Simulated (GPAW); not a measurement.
Property calculation of C$_{2}$H$_{5}$Si

- system: C$_{2}$H$_{5}$Si, multiplicity 2, SMILES C=C[SiH2]
- method: RPBE/plane waves, UKS, dispersion D3(0), scalar-relativistic datasets (GPAW 26.7.0)

The geometry comes from this level: UFF from SMILES.

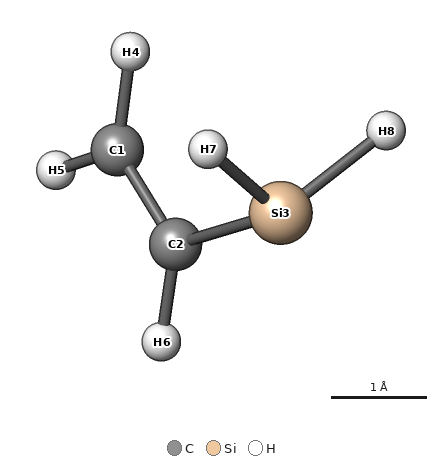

**Figure 1.** The structure (ball-and-stick view, seen at a tilt; atoms are numbered from 1 in the order of the input).

**Input file (sp.py)**
```python
import numpy as np
from ase import Atoms
from ase.calculators.mixing import SumCalculator
from ase.io import write
from ase.units import Debye
from dftd3.ase import DFTD3
from gpaw import GPAW, PW
from gpaw.hyperfine import hyperfine_parameters
from rdkit import Chem
from rdkit.Chem import AllChem

# Geometry
rd = Chem.AddHs(Chem.MolFromSmiles("C=C[SiH2]"))
AllChem.EmbedMolecule(rd, randomSeed=867)
AllChem.UFFOptimizeMolecule(rd)
atoms = Atoms([a.GetSymbol() for a in rd.GetAtoms()], positions=rd.GetConformer().GetPositions())
write("start.xyz", atoms)
atoms.center(vacuum=4.5)
atoms.set_initial_magnetic_moments([0.333333, 0.333333, 0.333333, 0.0, 0.0, 0.0, 0.0, 0.0])

# DFT calculator
gpaw_calc = GPAW(mode=PW(340),
                 xc="RPBE",
                 occupations={"name": "fermi-dirac", "width": 0.0, "fixmagmom": True},
                 maxiter=100,
                 symmetry="off",
                 txt="-")
atoms.calc = SumCalculator([DFTD3(method="RPBE", damping="d3zero"), gpaw_calc])

energy = atoms.get_potential_energy()
print(f"Energy = {energy:.5f} eV")
forces = atoms.get_forces()
print("Forces (eV/Ang)")
for symbol, f in zip(atoms.symbols, forces):
    print(f'{symbol:2} {f[0]:9.4f} {f[1]:9.4f} {f[2]:9.4f}')
dipole = gpaw_calc.get_dipole_moment(atoms) / Debye
print(f"Dipole                  {np.linalg.norm(dipole):.3f} D")
print("Moments:", gpaw_calc.get_magnetic_moments(atoms).round(3))

A_avv = hyperfine_parameters(gpaw_calc)
for symbol, A_vv in zip(atoms.symbols, A_avv):
    print(symbol, (np.linalg.eigvalsh(A_vv) * 1e6).round(4), 'ueV, to be multiplied by the nuclear g-factor')
```

Machine: 1 thread of Intel Xeon @ 2.50GHz (Skylake/Cascade Lake), 189 GiB of memory available, shared host.

Command:
```bash
OMP_NUM_THREADS=1 python sp.py
```

**The program's output**
```
[00:00:00] UFFTYPER: Unrecognized charge state for atom: 2
[00:00:01] UFFTYPER: Unrecognized charge state for atom: 2
  __  _  _
 | _ |_)|_||  |
 |__||  | ||/\| - 26.7.0

units:  Angstrom and eV
cores:  1
OpenMP: False

Versions:
  Python: 3.12.14
  ASE:    3.29.0
  Numpy:  2.5.5
  Scipy:  1.18.1
  Libxc:  7.0.0

Input parameters:
  mode=PW(ecut=340.0),
  maxiter=100,
  occupations=Occupations(name='fermi-dirac', width=0.0, fixmagmom=True),
  symmetry=Symmetry(point_group=False, time_reversal=False),
  xc=XC(name='RPBE')

Diagonalizing LCAO Hamiltonian
Converting LCAO to pw mode
        .-------------------------------.
       /|                               |
      / |                               |
     /  |                               |
    /   |                               |
   /    |                               |
  /     |                               |
 *      |                               |
 |      |                               |
 |      |                 H             |
 |      |          HC    Si             |
 |      |      H  CH                    |
 |      |                H              |
 |      |                               |
 |      .-------------------------------.
 |     /                               /
 |    /                               /
 |   /                               /
 |  /                               /
 | /                               /
 |/                               /
 *-------------------------------*

Atoms  # Å, Bohr magnetons
|   | symbol |        x |        y |        z |    initial magnetic moments |
|---|--------|----------|----------|----------|-----------------------------|
| 0 |      C | 5.535832 | 5.802203 | 5.416082 | ( 0.0000,  0.0000,  0.3333) |
| 1 |      C | 6.500960 | 5.237035 | 6.141581 | ( 0.0000,  0.0000,  0.3333) |
| 2 |     Si | 8.273588 | 5.686877 | 5.884676 | ( 0.0000,  0.0000,  0.3333) |
| 3 |      H | 5.766413 | 6.541769 | 4.655135 | ( 0.0000,  0.0000,  0.0000) |
| 4 |      H | 4.500000 | 5.524667 | 5.581877 | ( 0.0000,  0.0000,  0.0000) |
| 5 |      H | 6.249060 | 4.500000 | 6.897136 | ( 0.0000,  0.0000,  0.0000) |
| 6 |      H | 8.454185 | 7.124604 | 6.134721 | ( 0.0000,  0.0000,  0.0000) |
| 7 |      H | 8.660429 | 5.378292 | 4.500000 | ( 0.0000,  0.0000,  0.0000) |

Unit cell  # Å
| periodic |         x |         y |         z |   lengths |    angles |
|----------|-----------|-----------|-----------|-----------|-----------|
|       no | 13.160429 |  0.000000 |  0.000000 | 13.160429 | 90.000000 |
|       no |  0.000000 | 11.624604 |  0.000000 | 11.624604 | 90.000000 |
|       no |  0.000000 |  0.000000 | 11.397136 | 11.397136 | 90.000000 |

Number of symmetries: 1
Symmetry operations  # r_c * U_cc + t_c -> r_c
|   | kind |            matrix            |
|---|------|------------------------------|
| 0 |  E   |  1, 0, 0,  0, 1, 0,  0, 0, 1 |

BZ-sampling:
  Number of BZ points: 1
  Number of IBZ points: 1

  Monkhorst-Pack size: [1, 1, 1]
  Monkhorst-Pack shift: [0, 0, 0]

K-points  # in reciprocal-cell coordinates
|   |                                coordinates |     weight |
|---|--------------------------------------------|------------|
| 0 | (  0.00000000,   0.00000000,   0.00000000) | 1.00000000 |

Plane wave coefficients: 12424
Cutoff: 340.0 eV

Spin-components: 2 (collinear spins)
Bands:           15
Projectors:      30
Spin-degeneracy: 1
Datatype:        float64

  Storage: CPU
  Wave functions: 5_963_520 bytes (5_963_520 per core)
  Projectors: 5_963_520 bytes (5_963_520 per core)

Parallelization:
  kpt:    1
  domain: 1
  band:   1

Density:
  Valence electrons: 17.0
  Components: 2
  Grid points: [56 50 49]
  Charge: 0.0  # |e|

Potential:
  Grid points: [56 50 49]

species:
  C:
    name:    Carbon
    Z:       6.0
    valence: 4
    core:    2
    charge:  0.0  # [|e|]
    file:    C.RPBE.gz
    compensation charges:
      type: gauss
      rc: 0.20  # [Å]
      lmax: 2
    cutoffs:
      filter: 1.14  # [Å]
      core: 1.14  # [Å]
    projectors
    | kind |    occ | energy [eV] | rcut [Å] |
    |------|--------|-------------|----------|
    |   2s |  2.000 |     -13.815 |    0.635 |
    |   2p |  2.000 |      -5.254 |    0.635 |
    |    s |        |      13.396 |    0.635 |
    |    p |        |      21.957 |    0.635 |
    |    d |        |       0.000 |    0.635 |

    Using partial waves for C as LCAO basis

  Si:
    name:    Silicon
    Z:       14.0
    valence: 4
    core:    10
    charge:  0.0  # [|e|]
    file:    Si.RPBE.gz
    compensation charges:
      type: gauss
      rc: 0.33  # [Å]
      lmax: 2
    cutoffs:
      filter: 1.86  # [Å]
      core: 2.06  # [Å]
    projectors
    | kind |    occ | energy [eV] | rcut [Å] |
    |------|--------|-------------|----------|
    |   3s |  2.000 |     -10.793 |    1.058 |
    |   3p |  2.000 |      -4.075 |    1.058 |
    |    s |        |      16.418 |    1.058 |
    |    p |        |      23.136 |    1.058 |
    |    d |        |       0.000 |    1.058 |

    Using partial waves for Si as LCAO basis

  H:
    name:    Hydrogen
    Z:       1.0
    valence: 1
    core:    0
    charge:  0.0  # [|e|]
    file:    H.RPBE.gz
    compensation charges:
      type: gauss
      rc: 0.15  # [Å]
      lmax: 2
    cutoffs:
      filter: 0.85  # [Å]
      core: 0.53  # [Å]
    projectors
    | kind |    occ | energy [eV] | rcut [Å] |
    |------|--------|-------------|----------|
    |   1s |  1.000 |      -6.572 |    0.476 |
    |    s |        |      20.639 |    0.476 |
    |    p |        |       0.000 |    0.476 |

    Using partial waves for H as LCAO basis

Reference energy: -10011.786047  # eV

eigensolver:
  PPCG
  Converge bands: occupied
  niter=2

density mixing:
  MSR1-Mixer
  Pratt-step length: 0.05
  Maximum mixing coefficient: 0.75
  Old densities: 10
  SVD Regularization: 0.005
  Good broyden scale: 1.0
  Trust region scale: 1.0
  Backstep threshold: 4.0
  History deletion threshold: 6.0
  Fourier metric: weight=20.0, sigma=0.015

occupation numbers:
  Fixed magnetic moment: 1.000
  # Zero width

poisson solver:
  ecut: 2720.0  # eV

xc functional:
  name: RPBE with 2 nearest neighbor stencil

Initialization done in: 4.473 s

convergence criteria:
- Maximum [total energy] change in last 3 cyles: 0.0005 eV / valence electron
- Maximum integral of absolute [dens]ity change: 0.0001 electrons / valence electron
- Maximum integral of absolute [eigenst]ate change: 4e-08 eV^2 / valence electron
maximum number of iterations: 100

SCF iterations
|iter     |     time |      energy | eigst |  dens |  magmom |
|---------|----------|-------------|-------|-------|---------|
|iter:   1| 00:00:06 |  -39.981878 | +0.61 |       |  +0.9951|
|iter:   2| 00:00:09 |  -39.433781 | -1.15 | -0.46 |  +0.9954|
|iter:   3| 00:00:13 |  -36.786692 | -0.48 | -0.49 |  +0.9987|
|iter:   4| 00:00:16 |  -36.729473 | -1.43 | -1.12 |  +0.9993|
|iter:   5| 00:00:19 |  -36.734353 | -2.36 | -1.39 |  +0.9998|
|iter:   6| 00:00:23 |  -36.733688c| -3.07 | -1.77 |  +0.9999|
|iter:   7| 00:00:26 |  -36.735159c| -4.15 | -2.08 |  +1.0000|
|iter:   8| 00:00:30 |  -36.735304c| -5.07 | -2.64 |  +1.0000|
|iter:   9| 00:00:33 |  -36.735310c| -6.19 | -3.21 |  +1.0000|
|iter:  10| 00:00:36 |  -36.735312c| -6.83 | -3.61 |  +1.0000|
|iter:  11| 00:00:39 |  -36.735312c| -7.62c| -4.10c|  +1.0000|

Converged in 11 steps
SCF loop duration: 34.088 s (3.099 s/step)
Energy contributions relative to reference atoms: (reference = -10011.786047)

Energy contributions:
  Kinetic:          40.065726
  Coulomb:         -42.059963
  Zero:              0.017159
  External:          0.000000
  Xc:              -34.758234
  Entropy:           0.000000
  Spinorbit:         0.000000
  ----------------------------
  Free energy:     -36.735312
  Extrapolated:    -36.735312

dipole moment: (-0.179110, -0.029845, 0.009080)  # |e|*Ang

Total magnetic moment: (0.000000, 0.000000, 0.999999)

Local magnetic moments
|        x |        y |        z |
|----------|----------|----------|
| 0.000000 | 0.000000 | 0.008904 |  # C    0
| 0.000000 | 0.000000 | 0.009231 |  # C    1
| 0.000000 | 0.000000 | 0.299038 |  # Si   2
| 0.000000 | 0.000000 | 0.000699 |  # H    3
| 0.000000 | 0.000000 | 0.003564 |  # H    4
| 0.000000 | 0.000000 | 0.000985 |  # H    5
| 0.000000 | 0.000000 | 0.005561 |  # H    6
| 0.000000 | 0.000000 | 0.005571 |  # H    7

Fermi levels: -4.794, -2.877
Eigenvalues  # (at kpt = [0.000, 0.000, 0.000])
| band index |      eig [eV] | occ [0-1] |      eig [eV] | occ [0-1] |
|------------|---------------|-----------|---------------|-----------|
|          0 |       -18.987 |     1.000 |       -18.937 |     1.000 |
|          1 |       -14.343 |     1.000 |       -14.231 |     1.000 |
|          2 |       -12.550 |     1.000 |       -12.263 |     1.000 |
|          3 |       -10.878 |     1.000 |       -10.730 |     1.000 |
|          4 |        -9.767 |     1.000 |        -9.709 |     1.000 |
|          5 |        -8.492 |     1.000 |        -8.337 |     1.000 |
|          6 |        -7.508 |     1.000 |        -7.395 |     1.000 |
|          7 |        -6.599 |     1.000 |        -6.568 |     1.000 |
|          8 |        -4.794 |     1.000 |        -2.877 |     0.000 |
|          9 |        -1.503 |     0.000 |        -1.434 |     0.000 |
|         10 |        -0.472 |     0.000 |        -0.359 |     0.000 |
|         11 |        -0.004 |     0.000 |         0.207 |     0.000 |
|         12 |         0.185 |     0.000 |         0.342 |     0.000 |
|         13 |         0.424 |     0.000 |         0.580 |     0.000 |
|         14 |         0.618 |     0.000 |         0.780 |     0.000 |

Gap: 1.773 eV
Transition (v -> c):
  (s=1, k=0, n=7, [0.00, 0.00, 0.00]) -> (s=0, k=0, n=8, [0.00, 0.00, 0.00])
No difference between direct/indirect transitions
vacuum-level: 0.266  # V
Energy = -36.86998 eV

Forces  # eV/Ang
|        x |        y |        z |
|----------|----------|----------|
| -0.32287 |  0.01324 | -0.06201 |  # C    0
|  0.39612 | -0.27387 |  0.31190 |  # C    1
|  0.49079 | -0.18014 |  0.25441 |  # Si   2
| -0.08184 |  0.40616 | -0.44020 |  # H    3
| -0.70438 | -0.00359 | -0.08669 |  # H    4
| -0.30847 | -0.44084 |  0.42955 |  # H    5
|  0.22988 |  0.62826 |  0.13054 |  # H    6
|  0.32009 | -0.13688 | -0.58622 |  # H    7

Force computation time: 1.722  # s
Forces (eV/Ang)
C    -0.3355    0.0313   -0.0829
C     0.4472   -0.2817    0.3267
Si    0.5254   -0.1736    0.2518
H    -0.0719    0.4285   -0.4628
H    -0.7216   -0.0145   -0.0772
H    -0.3246   -0.4566    0.4443
H     0.2068    0.6070    0.1200
H     0.2935   -0.1281   -0.5686
Dipole                  0.873 D
Moments: [0.009 0.009 0.299 0.001 0.004 0.001 0.006 0.006]
C [0.1221 0.124  0.1383] ueV, to be multiplied by the nuclear g-factor
C [0.0363 0.0397 0.0651] ueV, to be multiplied by the nuclear g-factor
Si [1.317  1.3183 2.2311] ueV, to be multiplied by the nuclear g-factor
H [0.0002 0.0018 0.0055] ueV, to be multiplied by the nuclear g-factor
H [0.0134 0.0137 0.0165] ueV, to be multiplied by the nuclear g-factor
H [0.0007 0.0016 0.0091] ueV, to be multiplied by the nuclear g-factor
H [0.0122 0.0217 0.0263] ueV, to be multiplied by the nuclear g-factor
H [0.0123 0.0217 0.0264] ueV, to be multiplied by the nuclear g-factor
```

**Results in brief**

| quantity | value |
| --- | --- |
| outcome | converged |
| energy relative to the program's reference atoms | −36.8700 eV |
| dispersion energy | −0.004949 hartree |
| largest force | 0.726 eV/Å |
| dipole moment | 0.87 D |
| wall time | 42 s |
| peak memory | 0.56 GiB |
